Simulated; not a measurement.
**Single-point calculation of CuW$_{4}$S$_{8}$ (part 1 of 2)**

System: CuW$_{4}$S$_{8}$ (slab, 13 atoms in the cell).
Method: DFT PBE+D3(BJ), scalar-relativistic, plane waves, PAW, PAW set soft_1, spin-polarised.

Figures and captions count atoms from 1; the log counts them from 0 in places.

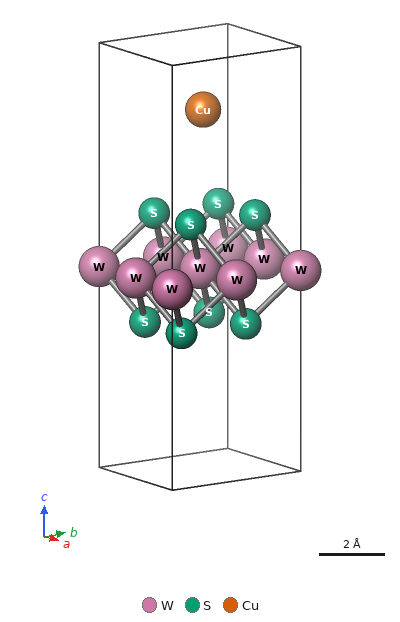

Fig. 1: The structure (ball-and-stick view of the cell of the calculation, with the vacuum cut short, seen slightly off an axis). An atom can appear more than once, as a periodic image.

### The input
```yaml
crystal:
  lattice:
    - [6.3373523164, 0.0, 0.0]
    - [-3.1686761582, 5.4883080987, 0.0]
    - [0.0, 0.0, 20.2857339269]
  atoms:
    - { symbol: W, position: [0.0, 0.0, 0.2757044425] }
    - { symbol: W, position: [0.0, 0.5, 0.2757044425] }
    - { symbol: W, position: [0.5, 0.0, 0.2757044425] }
    - { symbol: W, position: [0.5, 0.5, 0.2757044425] }
    - { symbol: S, position: [0.1666666667, 0.3333333333, 0.3542259774] }
    - { symbol: S, position: [0.1666666667, 0.8333333333, 0.3542259774] }
    - { symbol: S, position: [0.6666666667, 0.3333333333, 0.3542259774] }
    - { symbol: S, position: [0.6666666667, 0.8333333333, 0.3542259774] }
    - { symbol: S, position: [0.3333333333, 0.1666666667, 0.1971829077] }
    - { symbol: S, position: [0.3333333333, 0.6666666667, 0.1971829077] }
    - { symbol: S, position: [0.8333333333, 0.1666666667, 0.1971829077] }
    - { symbol: S, position: [0.8333333333, 0.6666666667, 0.1971829077] }
    - { symbol: Cu, position: [0.25, 0.6666666667, 0.5070427308], spin: 1.0 }
basis:
  ecutwfc: 420
kpoints:
  mp_grid: { grid: [6, 6, 1] }
hamiltonian:
  xc: pbe
  pseudopotentials: { kind: paw, paw: { folder: soft_1 } }
  dispersion: d3bj
scf:
  occupations: { method: gaussian, width: 0.1 }
output:
  forces: true
  eigenvalues: true
  populations: true
  write_density: true
  write_potential: true
  elf: true
  volumetric_format: npy
magnetization:
  spin_polarized: true
efield:
  axis: 3
  dipole_correction: true
  ramp_width: 0.04
```

Run on 2 threads of Intel Xeon @ 2.50GHz (Skylake/Cascade Lake), 32 GiB of memory available, shared host.

Run as:
```bash
dft run input.yaml --threads 2 --pin off --max-ram 6144MiB --backend cpu --events-out ev --progress --plain --runs-dir out
```

### Log
```
Engine: dft, x86_64-unknown-linux-gnu
Pseudopotentials: kind: paw
Pseudopotential: W, paw, valence charge 14, recommended cutoff 420 eV (normal), [file]
Pseudopotential: S, paw, valence charge 6, recommended cutoff 420 eV (normal), [file]
Pseudopotential: Cu, paw, valence charge 19, recommended cutoff 420 eV (normal), [file]
Functional definition: PBE
  parameter kappa = 0.804
  parameter beta = 0.06672455060314922
  exchange = pbe_x(kappa = kappa, mu = beta*pi^2/3)
  correlation = pbe_c(beta = beta)
Crystal: 13 atoms, lattice volume = 705.565 Å³
Basis set: ecut = 420 eV, 13795 PW (Γ), exchange–correlation on 90×90×288 points (8 copies of the dense FFT grid, shifted against one another)
Bands: 75, of which v1, the nominal top of the filled ones, is band 62 counted from 1 (61 counted from 0)
Symmetry: 1 space group operations
k-points: 20 of 36 (time reversal used)
Non-local potential: W, projectors of the file, l = 0: 3, l = 1: 2, l = 2: 2, l = 3: 1
Non-local potential: S, projectors of the file, l = 0: 2, l = 1: 2, l = 2: 1
Non-local potential: Cu, projectors of the file, l = 0: 3, l = 1: 2, l = 2: 3, l = 3: 1
PAW form: soft (Blöchl's): semilocal exchange-correlation on the pseudo side does not see the compensation charge
PAW one-centre angular grid: W, 590 points (default); XC on 64 Gauss nodes
PAW one-centre angular grid: S, 110 points (default); XC on 64 Gauss nodes
PAW one-centre angular grid: Cu, 590 points (default); XC on 64 Gauss nodes
Initial density: superposition of atomic densities (neutral atoms: chi_scale 0, normalization atom)
Starting moments: Σ|m| = 1 μB on 1 of 13 sites
Initial wavefunctions: pseudopotential atomic-orbital guess
Functional: x = pbe(κ = 0.804, μ = 0.2195149727645171), c = pbe(β = 0.06672455060314922)
SCF iter   1: F=—  HF=-55398.785498 eV  |F-HF|=—  |Δ(HF+E_count)|=         —  Δρ=1.68e-1 (↑2.53e-2 ↓1.68e-1)  dr2=4.65e2  dr2_m=3.51e1  M=4.984 μB ∫|m|=5.026 μB  β_m=1.00  ethr=3.10e-3  p=-0.000 e·Å  D=-3.09e-7 V/Å  ΔV_dip=0.00 eV  dr2_dipole=9.33e1  V_vac-E_F(+/−)=4.93/4.93 eV  ⟨swp⟩=8.8  Hψ=15229  notcnv=0
efield: sawtooth ramp at fractional position 0.8321 (placed from the atoms, in the widest stretch of the axis that holds none; the zero of the levels goes with the place), width 0.0400; the density the first Hamiltonian is built on has a dipole p = -0.000 e·Å; the dipole correction subtracts the counter field D = -3.09e-7 V/Å, which shifts the + side's vacuum level by +0.00 eV against the − side's; the planar-averaged density in the ramp window peaks in size at 4.2e-6 e/Å³
preconditioner: auto → LDOS  [metal: Δε(μ)=0.052 eV  Ē_g=7.721 eV  σ=0.100 eV  W_gap=0.29  n_scr=96 (ndim 8)  ℏωp=12.7 eV  f_vac=0.610  D(μ)=9.48/eV (n_scr^D=52)]
spin=Collinear: LDOS preconditioning applied to the charge; magnetization (m = ρ↑ − ρ↓) channel mixes plain (no charge-response kernel on spin).
SCF iter   2: F=—  HF=-55387.262574 eV  |F-HF|=—  |Δ(HF+E_count)|=    1.15e1  Δρ=1.24e-1 (↑5.69e-2 ↓1.24e-1)  dr2=2.09e1  dr2_m=5.16e1  M=0.872 μB ∫|m|=0.940 μB  β_m=0.30  ethr=3.10e-3  p=0.010 e·Å  D=2.44e-3 V/Å  ΔV_dip=-0.05 eV  dr2_dipole=3.22e-3  V_vac-E_F(+/−)=5.40/5.45 eV  ⟨swp⟩=3.5  Hψ=7829  notcnv=0  defer=146  κ⁻¹=1.0e0(r=1)
SCF iter   3: F=—  HF=-55386.163099 eV  |F-HF|=—  |Δ(HF+E_count)|=    1.10e0  Δρ=7.38e-2 (↑5.15e-2 ↓7.38e-2)  dr2=3.86e0  dr2_m=2.50e1  M=0.864 μB ∫|m|=0.950 μB  β_m=0.30  ethr=3.10e-3  p=0.159 e·Å  D=4.08e-2 V/Å  ΔV_dip=-0.83 eV  dr2_dipole=3.33e-2  V_vac-E_F(+/−)=4.45/5.28 eV  ⟨swp⟩=3.0  Hψ=6500  notcnv=0  defer=194  κ⁻¹=8.8e-3(r=2)
SCF iter   4: F=—  HF=-55389.364053 eV  |F-HF|=—  |Δ(HF+E_count)|=    3.20e0  Δρ=4.62e-2 (↑4.26e-2 ↓4.62e-2)  dr2=1.11e0  dr2_m=1.26e1  M=0.797 μB ∫|m|=0.935 μB  β_m=0.30  ethr=3.10e-3  p=0.196 e·Å  D=5.04e-2 V/Å  ΔV_dip=-1.02 eV  dr2_dipole=9.50e-2  V_vac-E_F(+/−)=4.09/5.12 eV  ⟨swp⟩=2.0  Hψ=6094  notcnv=0  defer=236  κ⁻¹=9.9e-5(r=3)
SCF iter   5: F=—  HF=-55391.410824 eV  |F-HF|=—  |Δ(HF+E_count)|=    2.05e0  Δρ=3.99e-2 (↑2.38e-2 ↓3.99e-2)  dr2=1.47e0  dr2_m=6.55e0  M=0.706 μB ∫|m|=0.898 μB  β_m=0.44  ethr=9.00e-4  p=0.108 e·Å  D=2.76e-2 V/Å  ΔV_dip=-0.56 eV  dr2_dipole=7.10e-2  V_vac-E_F(+/−)=4.38/4.94 eV  ⟨swp⟩=2.7  Hψ=6453  notcnv=0  defer=236
Mixer restart at iter 5: flushing history
spin-set hold released at iteration 5 (site moments contracting): the magnetisation degrees of freedom join the quasi-Newton model from the next iteration; the mixer history was flushed
SCF iter   6: F=—  HF=-55392.162860 eV  |F-HF|=—  |Δ(HF+E_count)|=   7.52e-1  Δρ=1.95e-2 (↑1.95e-2 ↓1.67e-2)  dr2=2.35e-1  dr2_m=2.11e0  M=0.674 μB ∫|m|=0.868 μB  β_m=0.44  ethr=9.00e-4  p=0.119 e·Å  D=3.06e-2 V/Å  ΔV_dip=-0.62 eV  dr2_dipole=5.11e-2  V_vac-E_F(+/−)=4.31/4.93 eV  ⟨swp⟩=3.0  Hψ=6362  notcnv=0  defer=236
density mixer auto → msr1: a metal under ldos (density of states about μ 1.35 of a free-electron gas's, 96 screened modes)
SCF iter   7: F=—  HF=-55392.499731 eV  |F-HF|=—  |Δ(HF+E_count)|=   3.37e-1  Δρ=1.00e-2 (↑1.95e-3 ↓1.00e-2)  dr2=2.90e-1  dr2_m=2.08e-1  M=0.686 μB ∫|m|=0.801 μB  β_m=0.41  ethr=1.91e-4  p=0.085 e·Å  D=2.18e-2 V/Å  ΔV_dip=-0.44 eV  dr2_dipole=1.30e-4  V_vac-E_F(+/−)=4.47/4.91 eV  ⟨swp⟩=3.0  Hψ=6149  notcnv=0  defer=230
SCF iter   8: F=—  HF=-55392.413580 eV  |F-HF|=—  |Δ(HF+E_count)|=   8.62e-2  Δρ=7.69e-4 (↑7.69e-4 ↓6.32e-4)  dr2=3.35e-2  dr2_m=3.18e-4  M=0.686 μB ∫|m|=0.783 μB  β_m=0.71  ethr=1.91e-4  p=0.089 e·Å  D=2.28e-2 V/Å  ΔV_dip=-0.46 eV  dr2_dipole=7.61e-3  V_vac-E_F(+/−)=4.44/4.90 eV  ⟨swp⟩=3.0  Hψ=5753  notcnv=0  defer=230
SCF iter   9: F=—  HF=-55392.424033 eV  |F-HF|=—  |Δ(HF+E_count)|=   1.05e-2  Δρ=7.12e-4 (↑7.12e-4 ↓2.64e-4)  dr2=6.95e-3  dr2_m=4.48e-4  M=0.688 μB ∫|m|=0.798 μB  β_m=0.85  ethr=2.72e-5  p=0.093 e·Å  D=2.37e-2 V/Å  ΔV_dip=-0.48 eV  dr2_dipole=4.87e-4  V_vac-E_F(+/−)=4.42/4.90 eV  ⟨swp⟩=2.1  Hψ=3335  notcnv=0  defer=224
SCF iter  10: F=—  HF=-55392.425520 eV  |F-HF|=—  |Δ(HF+E_count)|=   1.49e-3  Δρ=6.61e-5 (↑4.57e-5 ↓6.61e-5)  dr2=1.46e-4  dr2_m=6.92e-6  M=0.694 μB ∫|m|=0.812 μB  β_m=0.89  ethr=5.65e-6  p=0.089 e·Å  D=2.29e-2 V/Å  ΔV_dip=-0.46 eV  dr2_dipole=2.08e-5  V_vac-E_F(+/−)=4.44/4.90 eV  ⟨swp⟩=2.2  Hψ=5143  notcnv=0  defer=224
SCF iter  11: F=—  HF=-55392.425673 eV  |F-HF|=—  |Δ(HF+E_count)|=   1.54e-4  Δρ=3.47e-5 (↑3.47e-5 ↓2.46e-5)  dr2=2.47e-5  dr2_m=9.62e-7  M=0.694 μB ∫|m|=0.815 μB  β_m=0.90  ethr=1.19e-7  p=0.089 e·Å  D=2.27e-2 V/Å  ΔV_dip=-0.46 eV  dr2_dipole=2.96e-8  V_vac-E_F(+/−)=4.44/4.90 eV  ⟨swp⟩=3.0  Hψ=4122  notcnv=0  defer=224
SCF iter  12: F=—  HF=-55392.425618 eV  |F-HF|=—  |Δ(HF+E_count)|=   5.53e-5  Δρ=1.06e-5 (↑1.06e-5 ↓4.90e-6)  dr2=1.32e-6  dr2_m=1.68e-7  M=0.695 μB ∫|m|=0.816 μB  β_m=0.81  ethr=2.01e-8  p=0.088 e·Å  D=2.25e-2 V/Å  ΔV_dip=-0.46 eV  dr2_dipole=1.25e-9  V_vac-E_F(+/−)=4.44/4.90 eV  ⟨swp⟩=3.0  Hψ=4713  notcnv=0  defer=224
SCF iter  13: F=—  HF=-55392.425619 eV  |F-HF|=—  |Δ(HF+E_count)|=   4.11e-7  Δρ=2.47e-6 (↑2.47e-6 ↓2.03e-6)  dr2=1.60e-7  dr2_m=1.68e-8  M=0.695 μB ∫|m|=0.816 μB  β_m=0.80  ethr=1.08e-9  p=0.088 e·Å  D=2.25e-2 V/Å  ΔV_dip=-0.46 eV  dr2_dipole=2.04e-10  V_vac-E_F(+/−)=4.44/4.90 eV  ⟨swp⟩=3.4  Hψ=6370  notcnv=0  defer=224
SCF iter  14: F=—  HF=-55392.425619 eV  |F-HF|=—  |Δ(HF+E_count)|=   2.53e-7  Δρ=1.00e-6 (↑8.80e-7 ↓1.00e-6)  dr2=3.01e-8  dr2_m=3.45e-9  M=0.695 μB ∫|m|=0.817 μB  β_m=0.80  ethr=8.13e-11  p=0.088 e·Å  D=2.25e-2 V/Å  ΔV_dip=-0.46 eV  dr2_dipole=7.68e-10  V_vac-E_F(+/−)=4.44/4.90 eV  ⟨swp⟩=23.3  Hψ=27070  notcnv=0
SCF iter  15: F=—  HF=-55392.425619 eV  |F-HF|=—  |Δ(HF+E_count)|=   2.56e-8  Δρ=3.88e-7 (↑3.27e-7 ↓3.88e-7)  dr2=4.01e-9  dr2_m=5.32e-10  M=0.695 μB ∫|m|=0.817 μB  β_m=0.82  ethr=2.44e-11  p=0.088 e·Å  D=2.25e-2 V/Å  ΔV_dip=-0.46 eV  dr2_dipole=7.20e-10  V_vac-E_F(+/−)=4.44/4.90 eV  ⟨swp⟩=10.2  Hψ=20338  notcnv=0
SCF iter  16: F=—  HF=-55392.425619 eV  |F-HF|=—  |Δ(HF+E_count)|=   3.19e-9  Δρ=2.15e-7 (↑2.12e-7 ↓2.15e-7)  dr2=1.06e-9  dr2_m=1.52e-10  M=0.695 μB ∫|m|=0.817 μB  β_m=0.78  ethr=3.26e-12  p=0.088 e·Å  D=2.25e-2 V/Å  ΔV_dip=-0.46 eV  dr2_dipole=8.01e-11  V_vac-E_F(+/−)=4.44/4.90 eV  ⟨swp⟩=9.1  Hψ=18176  notcnv=0
SCF iter  17: F=-55392.425619 eV  HF=-55392.425619 eV  |F-HF|=2.91e-10  |Δ(HF+E_count)|=  3.57e-10  Δρ=1.70e-7 (↑1.57e-7 ↓1.70e-7)  dr2=3.96e-10  dr2_m=5.48e-11  M=0.695 μB ∫|m|=0.817 μB  ethr=1.00e-12  p=0.088 e·Å  D=2.25e-2 V/Å  ΔV_dip=-0.46 eV  dr2_dipole=1.56e-12  V_vac-E_F(+/−)=4.44/4.90 eV  ⟨swp⟩=8.1  Hψ=17299  notcnv=0
SCF 1 converged in 17 iterations: F = -55392.425619 eV  dr2 = 3.96e-10
  greatest PAW one-centre occupation: 1.000 electrons in one spin orbital (limit 2), on the Cu atom at site 12 (counted from 0), in its partial waves of l = 0
```

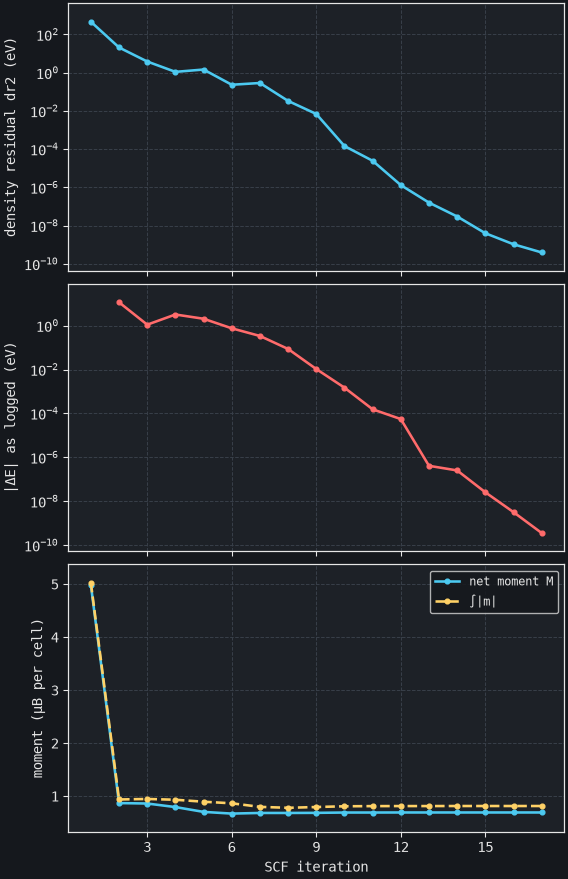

Fig. 2: Convergence of the self-consistent field: density residual dr2, size of the energy change and magnetic moment against the SCF iteration. The residual falls almost steadily, with no more than small rises. The net moment goes from 5.0 to 0.7 μB per cell.

```
WARN: The output density's exchange-correlation potential varies sharply where the density is thin. Do not read a vacuum level from v_tot or v_xc, or from such a field of the output density. On a cell that repeats whose density bears no net charge and no dipole along the vacuum's axis use v_es (v_loc + v_h of the components); under efield.dipole_correction with no amplitude use v_es + v_field, which holds any external_charges[].barrier, or the levels of the report's work_function block, which leave it out; under a non-zero efield.amplitude the vacuum is tilted and has no level; on a cell that repeats and bears such a dipole with no correction it is tilted too, and efield.dipole_correction with no amplitude gives each side of its ramp a level where efield: is served; in a cell that repeats whose density bears a net charge (total_charge, or a fill off its count) it is curved and has none; of a slab under crystal.periodic whose density bears no net charge use v_es, which has a level on each side, short of where the two are joined; of another it falls or rises all the way out and has none; of a slab beside external_charges read slab_vacuum_level instead, which it has where they leave it neutral. The grid or the basis barely resolves most such structure, and the values can differ between equally converged runs; as a rule a tighter scf.convergence.dr2_threshold does not remove it. Where the density itself ripples (under the LDA too) a higher basis.ecutwfc lessens it. The files hold the spikes' plane waves up to the density's cutoff. Files: v_tot_of_output_density and the like, and their columns of v_z.tsv (output.write_potential); v_xc_of_output_density and the like, and their columns of v_comp_z.tsv (output.write_potential_components). Measured: with its Gaussian average of σ = 0.25 Å subtracted twice, the exchange-correlation potential is over 0.1 eV at 7150 of the grid points where the equally averaged density (valence and model cores) is under 1e-3 e/Å³, and 2.90 eV at the most among them, at an averaged density of 5.5e-4 e/Å³. The input density's (outcome.potential() and, of a run that writes arrays, v_tot and v_xc) is over 0.1 eV, so measured, at 6779 points of its own thin density, 2.90 eV at the most. See output.write_potential in the manual, Limitations
SCF converged after 17 iterations
Magnetization: 0.6947 μB (61.8474 up, 61.1526 down)
Absolute magnetization: 0.8619 μB (∫|ρ↑−ρ↓|, with the PAW one-centre terms)
Spin contamination: 0.1872 ħ² per cell (⟨S²⟩ above its minimum at these occupations)
Per-site moments (μB) at R_I (Å): [(0.009446989910500877, 1.0006047248756766), (-0.0007939743468933894, 1.0006047248756766), (0.00013212791287955304, 1.0006047248756766), (0.007322834752446028, 1.0006047248756766), (0.0010825992916487723, 1.0006047254251618), (0.003100299610851948, 1.000604725425162), (0.0022620177478497013, 1.0006047254251618), (-4.148050006355897e-7, 1.000604725425162), (-0.005467704302775663, 1.0006047248756766), (-0.00112954956807754, 1.0006047248756766), (-0.006707897478838158, 1.0006047248756766), (-0.0055514513606559875, 1.0006047248756766), (0.39507763483842384, 1.4026407954588607)]
Free energy (F): -55392.425619 eV
Harris-Foulkes:  -55392.425619 eV  (|F-HF|=2.91e-10)
Internal energy: -55392.385801 eV  (E = F + TS)
E sigma→0 (E₀):  -55392.405710 eV
Entropy (-TS):   -0.039818 eV (-3.063 meV/atom)
Fermi energy:    0.717687 eV
Dipole field:    D = 0.022487 V/Å  (p = 0.087681 e·Å, saw-weighted, corrected)
Work function:   Φ+ = 4.4429 eV   Φ− = 4.8991 eV
Levels:          The Fermi level and band energies are counted from a zero that moves with the ramp; work functions are not
```
